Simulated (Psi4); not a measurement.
BH₂O: excited-state calculation

The run: excited-state calculation of BH₂O, multiplicity 2, SMILES B[O]. Method and program: TDDFT (SVWN-RPA)/6-31G*, UKS (Psi4 1.11).

The geometry was optimised with SVWN-RPA/6-31G*.

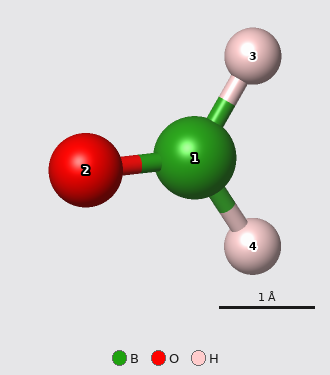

**Figure 1.** The input geometry (ball-and-stick view, seen at a tilt; atoms are numbered from 1 in the order of the input). Bond lengths as drawn: B–H 1.23 Å and B–O 1.26 Å.

Key numbers:

| quantity | value |
| --- | --- |
| outcome | converged |
| total energy | −100.687784 hartree |
| basis functions | 34 |
| ⟨S²⟩ | 0.753 |
| dipole moment | 1.66 D |
| lowest excitation | 2.76 eV |
| hardware | 1 thread of Intel Xeon @ 2.50GHz (Skylake/Cascade Lake), 12 GiB of memory available, shared host |
| wall time | 10 s |
| peak memory | 0.22 GiB |

Input (calc.py):
```python
import psi4

psi4.set_memory(1600000000)
psi4.set_num_threads(1)
psi4.core.set_output_file('output.dat', False)

with open('bh2o.xyz') as f:
    atoms = ''.join(f.readlines()[2:])
molecule = psi4.geometry('0 2\n' + atoms + '')

psi4.set_options({
    'basis': '6-31G*',
    'reference': 'uks',
    'save_jk': True,
})

from psi4.driver.procrouting.response.scf_response import tdscf_excitations
energy_value, wavefunction = psi4.energy('svwn', molecule=molecule, return_wfn=True)
states = tdscf_excitations(wavefunction, states=6, tda=False)
for k, s in enumerate(states, 1):
    print(f"root {k}: {s['EXCITATION ENERGY'] * 27.211386:.4f} eV  f = {s['OSCILLATOR STRENGTH (LEN)']:.4f}  {s['SYMMETRY']}")
print(f'svwn energy: {energy_value:.10f} Eh')
```

File bh2o.xyz:
```
4
BH2O
B     -0.000263     0.017496    -0.033137
O      1.022343    -0.301867     0.635552
H     -1.091987    -0.539893     0.099587
H      0.003423     0.915553    -0.878366
```

Run as:
```bash
python calc.py
```

The program's output:
```
=> Loading Basis Set <=

    Name: 6-31G*
    Role: ORBITAL
    Keyword: BASIS

         ---------------------------------------------------------
                                   SCF
                              UKS Reference
                        1 Threads,   1525 MiB Core
         ---------------------------------------------------------

  ==> Geometry <==

    Molecular point group: c1
    Full point group: C1

    Geometry (in Angstrom), charge = 0, multiplicity = 2:

       Center              X                  Y                   Z               Mass
    ------------   -----------------  -----------------  -----------------  -----------------
         B           -0.525844661051     0.164192678063    -0.343817635031    11.009305360000
         O            0.496761338949    -0.155170321937     0.324871364969    15.994914619570
         H           -1.617568661051    -0.393196321937    -0.211093635031     1.007825032230
         H           -0.522158661051     1.062249678063    -1.189046635031     1.007825032230

  Running in c1 symmetry.

  Rotational constants: A =      7.82604  B =      1.18855  C =      1.03184 [cm^-1]
  Rotational constants: A = 234618.74323  B =  35631.88312  C =  30933.90664 [MHz]
  Nuclear repulsion =   25.167592845998392

  Charge       = 0
  Multiplicity = 2
  Electrons    = 15
  Nalpha       = 8
  Nbeta        = 7

  ==> Algorithm <==

  SCF Algorithm Type is DF.
  DIIS enabled.
  MOM disabled.
  Fractional occupation disabled.
  Guess Type is SAD.
  Energy threshold   = 1.00e-06
  Density threshold  = 1.00e-06
  Integral threshold = 1.00e-12

  ==> Primary Basis <==

  Basis Set: 6-31G*
    Blend: 6-31G*
    Number of shells: 16
    Number of basis functions: 34
    Number of Cartesian functions: 34
    Spherical Harmonics?: false
    Max angular momentum: 2

  ==> DFT Potential <==

   => LibXC <=

    Version 7.1.2

   => Composite Functional: SVWN <=

    Slater exchange
    Vosko, Wilk & Nusair (VWN5_RPA)

    Deriv               =              1
    GGA                 =          FALSE
    Meta                =          FALSE

    Exchange Hybrid     =          FALSE
    MP2 Hybrid          =          FALSE

   => Exchange Functionals <=

    1.0000         XC_LDA_X

   => Correlation Functionals <=

    1.0000   XC_LDA_C_VWN_RPA

   => LibXC Density Thresholds  <==

    XC_LDA_C_VWN_RPA:  1.00E-15
    XC_LDA_X:  1.00E-15

   => Molecular Quadrature <=

    Radial Scheme          =       TREUTLER
    Pruning Scheme         =           NONE
    Nuclear Scheme         =       TREUTLER

    Blocking Scheme        =         OCTREE
    BS radius alpha        =              1
    Pruning alpha          =              1
    Radial Points          =             75
    Spherical Points       =            302
    Total Points           =          86809
    Total Blocks           =            695
    Max Points             =            256
    Max Functions          =             34
    Weights Tolerance      =       1.00E-15

   => Loading Basis Set <=

    Name: (6-31G* AUX)
    Role: JKFIT
    Keyword: DF_BASIS_SCF

  ==> Integral Setup <==

  DFHelper Memory: AOs need 0.002 GiB; user supplied 1.097 GiB.
  SCF_SUBTYPE=INCORE selected. In-core MEM_DF algorithm will be used.
  Using in-core AOs.

  ==> MemDFJK: Density-Fitted J/K Matrices <==

    J tasked:                   Yes
    K tasked:                    No
    wK tasked:                   No
    Memory [MiB]:              1123
    Algorithm:                 Core
    Schwarz Cutoff:           1E-12
    Mask sparsity (%):       0.0000
    Fitting Condition:        1E-10

   => Auxiliary Basis Set <=

  Basis Set: (6-31G* AUX)
    Blend: CC-PVDZ-JKFIT
    Number of shells: 66
    Number of basis functions: 212
    Number of Cartesian functions: 212
    Spherical Harmonics?: false
    Max angular momentum: 3

  Cached 100.0% of DFT collocation blocks in 0.021 [GiB].

  Minimum eigenvalue in the overlap matrix is 1.2098398251E-02.
  Reciprocal condition number of the overlap matrix is 2.1348693545E-03.
    Using symmetric orthogonalization.

  ==> Pre-Iterations <==

  SCF Guess: Superposition of Atomic Densities via on-the-fly atomic UHF (no occupation information).

   -------------------------
    Irrep   Nso     Nmo
   -------------------------
     A         34      34
   -------------------------
    Total      34      34
   -------------------------

  ==> Iterations <==

                           Total Energy        Delta E     RMS |[F,P]|

   @DF-UKS iter SAD:  -100.22473346355417   -1.00225e+02   0.00000e+00
   @DF-UKS iter   1:  -100.53070789331993   -3.05974e-01   1.72624e-02 ADIIS/DIIS
   @DF-UKS iter   2:   -99.56265749462715    9.68050e-01   4.34759e-02 ADIIS/DIIS
   @DF-UKS iter   3:  -100.67420550306005   -1.11155e+00   4.60836e-03 ADIIS/DIIS
   @DF-UKS iter   4:  -100.68561737495574   -1.14119e-02   1.95090e-03 ADIIS/DIIS
   @DF-UKS iter   5:  -100.68760272820977   -1.98535e-03   5.35192e-04 ADIIS/DIIS
   @DF-UKS iter   6:  -100.68777973407720   -1.77006e-04   5.84127e-05 DIIS
   @DF-UKS iter   7:  -100.68778404334991   -4.30927e-06   7.27851e-06 DIIS
   @DF-UKS iter   8:  -100.68778411637393   -7.30240e-08   3.02256e-06 DIIS
   @DF-UKS iter   9:  -100.68778412254659   -6.17266e-09   8.11825e-08 DIIS
  Energy and wave function converged.

  ==> Post-Iterations <==

   Electrons on quadrature grid:
      Nalpha   =    7.9999992357 ; deviation = -7.643e-07
      Nbeta    =    7.0000000853 ; deviation = 8.531e-08
      Ntotal   =   14.9999993210 ; deviation = -6.790e-07

   @Spin Contamination Metric:   3.021782538E-03
   @S^2 Expected:                7.500000000E-01
   @S^2 Observed:                7.530217825E-01
   @S   Expected:                5.000000000E-01
   @S   Observed:                5.000000000E-01

    Orbital Energies [Eh]
    ---------------------

    Alpha Occupied:

       1A    -18.690697     2A     -6.474672     3A     -0.932486
       4A     -0.475073     5A     -0.414947     6A     -0.385671
       7A     -0.352233     8A     -0.280553

    Alpha Virtual:

       9A     -0.060273    10A      0.090193    11A      0.108511
      12A      0.169809    13A      0.334138    14A      0.356109
      15A      0.380719    16A      0.600479    17A      0.755666
      18A      0.757174    19A      0.809569    20A      0.860989
      21A      0.967291    22A      1.117012    23A      1.215365
      24A      1.225574    25A      1.376430    26A      1.533394
      27A      1.737060    28A      1.769422    29A      1.833035
      30A      2.251194    31A      2.320077    32A      2.789211
      33A      3.306950    34A      3.575037

    Beta Occupied:

       1A    -18.674738     2A     -6.475103     3A     -0.904046
       4A     -0.456647     5A     -0.382484     6A     -0.366516
       7A     -0.336547

    Beta Virtual:

       8A     -0.235015     9A     -0.054684    10A      0.103916
      11A      0.114360    12A      0.187007    13A      0.341396
      14A      0.355828    15A      0.388005    16A      0.608612
      17A      0.768210    18A      0.781029    19A      0.831242
      20A      0.875068    21A      1.003693    22A      1.122299
      23A      1.218215    24A      1.238765    25A      1.388707
      26A      1.557713    27A      1.767036    28A      1.787436
      29A      1.853584    30A      2.259313    31A      2.345805
      32A      2.803156    33A      3.310988    34A      3.599826

    Final Occupation by Irrep:
              A
    DOCC [     7 ]
    SOCC [     1 ]
    NA   [     8 ]
    NB   [     7 ]

  @DF-UKS Final Energy:  -100.68778412254659

   => Energetics <=

    Nuclear Repulsion Energy =             25.1675928459983922
    One-Electron Energy =                -187.3325887861357728
    Two-Electron Energy =                  74.2022262628533156
    DFT Exchange-Correlation Energy =     -12.7250144452625236
    Empirical Dispersion Energy =           0.0000000000000000
    VV10 Nonlocal Energy =                  0.0000000000000000
    Total Energy =                       -100.6877841225465886

  UHF NO Occupations:
  HONO-2 :    6  A 1.9994807
  HONO-1 :    7  A 1.9994138
  HONO-0 :    8  A 1.0000000
  LUNO+0 :    9  A 0.0005862
  LUNO+1 :   10  A 0.0005193
  LUNO+2 :   11  A 0.0002599
  LUNO+3 :   12  A 0.0000944

Computation Completed

Properties will be evaluated at   0.000000,   0.000000,   0.000000 [a0]

Properties computed using the SCF density matrix

 Multipole Moments:

 ------------------------------------------------------------------------------------
     Multipole            Electronic (a.u.)      Nuclear  (a.u.)        Total (a.u.)
 ------------------------------------------------------------------------------------

 L = 1.  Multiply by 2.5417464519 to convert [e a0] to [Debye]
 Dipole X            :          0.9740450           -1.5020675           -0.5280226
 Dipole Y            :         -0.3049144            0.4698883            0.1649739
 Dipole Z            :          0.6378065           -0.9831442           -0.3453377
 Magnitude           :                                                    0.6521368

 ------------------------------------------------------------------------------------

	total time  =          2 seconds =       0.03 minutes

******************************************************************************************
**********                               WARNING                                **********
**********       The names of excited state variables changed between 1.5       **********
**********     and 1.6. For a quick solution, remove the symmetry specifier     **********
**********   from the variable name. For full details, see 'Notes on Psivars'   **********
**********                        in the documentation.                         **********
******************************************************************************************

         ---------------------------------------------------------
                         TDSCF excitation energies
         ---------------------------------------------------------

  ==> Options <==

     Residual threshold  : 1.0000e-04
     Initial guess       : denominators
     Reference           : UHF
     Solver type         : RPA (Hamiltonian)

  ==> Requested Excitations <==

      6 singlet states with A symmetry

  ==> Seeking the lowest 6 singlet states with A symmetry

                        Generalized Hamiltonian Solver

  ==> Options <==

    Max number of iterations        = 60
    Eigenvector tolerance           = 1.0000e-04
    Max number of expansion vectors = 1200

  => Iterations <=
                              Max[D[value]]     Max[|R|]   # vectors
  HamiltonianSolver iter   1:   2.58573e-01  1.69646e-01     24
  HamiltonianSolver iter   2:   1.03982e-02  4.40901e-02     30
  HamiltonianSolver iter   3:   3.80135e-04  9.49291e-03     42
  HamiltonianSolver iter   4:   1.43902e-05  2.47865e-03     54
  HamiltonianSolver iter   5:   5.03812e-07  7.73332e-04     64
  HamiltonianSolver iter   6:   3.87786e-08  1.62329e-04     70
  HamiltonianSolver iter   7:   1.74360e-09  3.89451e-05     74      Converged

******************************************************************************************
**********                               WARNING                                **********
**********  Length-gauge rotatory strengths are **NOT** gauge-origin invariant  **********
******************************************************************************************

                                    Excitation Energy         Total Energy        Oscillator Strength             Rotatory Strength
     #   Sym: GS->ES (Trans)        au              eV              au          au (length)    au (velocity)    au (length)    au (velocity)
    ---- -------------------- --------------- --------------- --------------- --------------- --------------- --------------- ---------------
     1        A->A (1 A)       0.10125         2.75522        -100.58653       0.0000          0.0000         -0.0000         -0.0000
     2        A->A (1 A)       0.13808         3.75740        -100.54970       0.0015          0.0006          0.0000          0.0000
     3        A->A (1 A)       0.17731         4.82489        -100.51047       0.0507          0.0534         -0.0000         -0.0000
     4        A->A (1 A)       0.22086         6.00997        -100.46692       0.0000          0.0000         -0.0000         -0.0000
     5        A->A (1 A)       0.24077         6.55174        -100.44701       0.0557          0.0587          0.0000         -0.0000
     6        A->A (1 A)       0.25598         6.96570        -100.43180       0.0004          0.0002         -0.0000         -0.0000

Contributing excitations and de-excitations
Only contributions with abs(coeff) > 1.00e-01 will be printed:

Excited State    1 (1 A):   0.10125 au   450.00 nm f = 0.0000
Alpha orbitals:
  Sums of squares: Xssq =  4.314893e-03; Yssq =  9.288688e-04; Xssq - Yssq =  3.386024e-03
Beta orbitals:
  Sums of squares: Xssq =  9.966332e-01; Yssq =  1.917540e-05; Xssq - Yssq =  9.966140e-01
      7a (b) ->   8a (b)   -0.998292 (99.659%)

Excited State    2 (1 A):   0.13808 au   329.97 nm f = 0.0015
Alpha orbitals:
  Sums of squares: Xssq =  2.873994e-03; Yssq =  1.137073e-03; Xssq - Yssq =  1.736920e-03
Beta orbitals:
  Sums of squares: Xssq =  9.992894e-01; Yssq =  1.026282e-03; Xssq - Yssq =  9.982631e-01
      6a (b) ->   8a (b)    0.997289 (99.459%)

Excited State    3 (1 A):   0.17731 au   256.97 nm f = 0.0507
Alpha orbitals:
  Sums of squares: Xssq =  5.824999e-02; Yssq =  6.816258e-03; Xssq - Yssq =  5.143374e-02
      7a (a) ->   9a (a)    0.203938 ( 4.159%)
      8a (a) ->  12a (a)   -0.102018 ( 1.041%)
Beta orbitals:
  Sums of squares: Xssq =  9.581020e-01; Yssq =  9.535713e-03; Xssq - Yssq =  9.485663e-01
      5a (b) ->   8a (b)   -0.966504 (93.413%)
      7a (b) ->   9a (b)    0.149803 ( 2.244%)

Excited State    4 (1 A):   0.22086 au   206.30 nm f = 0.0000
Alpha orbitals:
  Sums of squares: Xssq =  9.969826e-01; Yssq =  9.097296e-06; Xssq - Yssq =  9.969735e-01
      8a (a) ->   9a (a)   -0.998472 (99.695%)
Beta orbitals:
  Sums of squares: Xssq =  3.522704e-03; Yssq =  4.961829e-04; Xssq - Yssq =  3.026521e-03

Excited State    5 (1 A):   0.24077 au   189.24 nm f = 0.0557
Alpha orbitals:
  Sums of squares: Xssq =  2.975234e-02; Yssq =  3.090361e-03; Xssq - Yssq =  2.666198e-02
      8a (a) ->  10a (a)   -0.144892 ( 2.099%)
Beta orbitals:
  Sums of squares: Xssq =  9.757761e-01; Yssq =  2.438117e-03; Xssq - Yssq =  9.733380e-01
      4a (b) ->   8a (b)   -0.984873 (96.997%)

Excited State    6 (1 A):   0.25598 au   177.99 nm f = 0.0004
Alpha orbitals:
  Sums of squares: Xssq =  4.520736e-01; Yssq =  2.460669e-03; Xssq - Yssq =  4.496129e-01
      7a (a) ->   9a (a)    0.670788 (44.996%)
Beta orbitals:
  Sums of squares: Xssq =  5.520402e-01; Yssq =  1.653130e-03; Xssq - Yssq =  5.503871e-01
      7a (b) ->   9a (b)   -0.741608 (54.998%)

******************************************************************************************
**********                               WARNING                                **********
**********       The names of excited state variables changed between 1.5       **********
**********     and 1.6. For a quick solution, remove the symmetry specifier     **********
**********   from the variable name. For full details, see 'Notes on Psivars'   **********
**********                        in the documentation.                         **********
******************************************************************************************
```

Standard output:
```
root 1: 2.7552 eV  f = 0.0000  A
root 2: 3.7574 eV  f = 0.0015  A
root 3: 4.8249 eV  f = 0.0507  A
root 4: 6.0100 eV  f = 0.0000  A
root 5: 6.5517 eV  f = 0.0557  A
root 6: 6.9657 eV  f = 0.0004  A
svwn energy: -100.6877841225 Eh
```

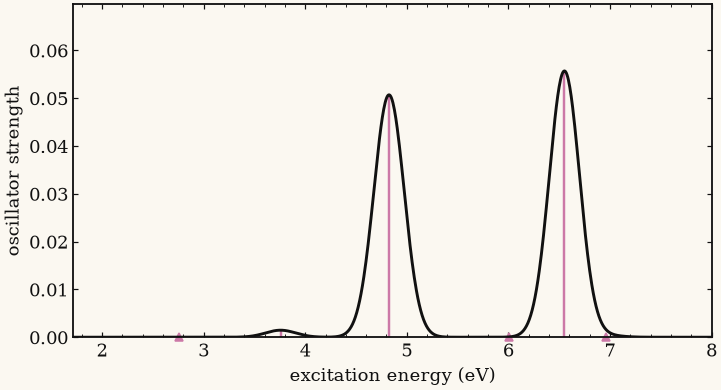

**Figure 2.** Computed excitations as sticks (degenerate states added up, dark ones marked on the axis), with a Gaussian envelope of 0.35 eV full width at half maximum, scaled to the tallest. Of the 6 states the lowest lies at 2.76 eV (f = 0.000); the strongest line is at 6.55 eV, or 189 nm (f = 0.056).
